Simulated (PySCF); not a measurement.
C₄H₁₁NSi

Input file:

```
{"job": {"kind": "nmr", "xc": "PBE0", "basis": "pcSseg-1", "solvent": "tetrahydrofuran", "pop": false}, "charge": 0, "multiplicity": 1}
Si     2.458695    -0.401275     0.160566
C      0.901899    -0.040662    -0.864711
C     -0.210990     0.628175    -0.062898
C     -0.938084    -0.264627     0.962557
C     -2.227539    -0.049386     0.152469
N     -1.465980     0.764507    -0.746997
H      3.480314    -0.981642    -0.713502
H      2.154500    -1.343376     1.239710
H      2.964537     0.845295     0.739379
H      0.509996    -0.961353    -1.301934
H      1.159801     0.613593    -1.701052
H      0.169664     1.573520     0.359485
H     -0.965091     0.130270     1.974230
H     -0.585603    -1.292262     0.980394
H     -2.655644    -0.959726    -0.291773
H     -3.026567     0.481182     0.690071
H     -1.723907     1.257768    -1.575992
```

Command:

```sh
OMP_NUM_THREADS=1 python ens_run.py task.json out
```

Geometry: GFN2-xTB.

Method: PBE0/pcSseg-1, SCF density, in a tetrahydrofuran solvent model, non-relativistic in PySCF.

What can the converged electron density and electron localisation function tell about the bonding?

Answer. C–N (1.43 Å): ρ at the midpoint is about 2 e/Å³; the ELF peaks at about 0.90 between the atoms; localised, covalent bonding.
C–C (1.54 Å): ρ is about 1.6 e/Å³ halfway; the ELF peaks at about 0.95 between the atoms, as expected for a covalent bond.
N–H (1.00 Å): the density is about 2.9 e/Å³ at the midpoint; the ELF climbs to about 1 towards the hydrogen, as it does in any bond to H; a covalent bond by its length.

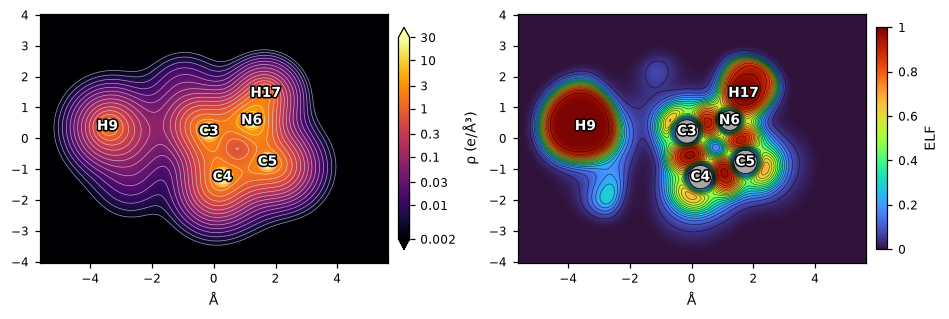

Computed electron density and electron localisation function on the plane of atoms C4, C3 and N6, in this order. Grey discs cover the atomic cores in the ELF map. 

Run time: the PBE0/pcSseg-1 NMR shielding run behind this (17 atoms in its input) needed 27 s of wall time on one thread of Arm Neoverse V1, with a peak memory of 0.83 GiB. The host was shared with other jobs.
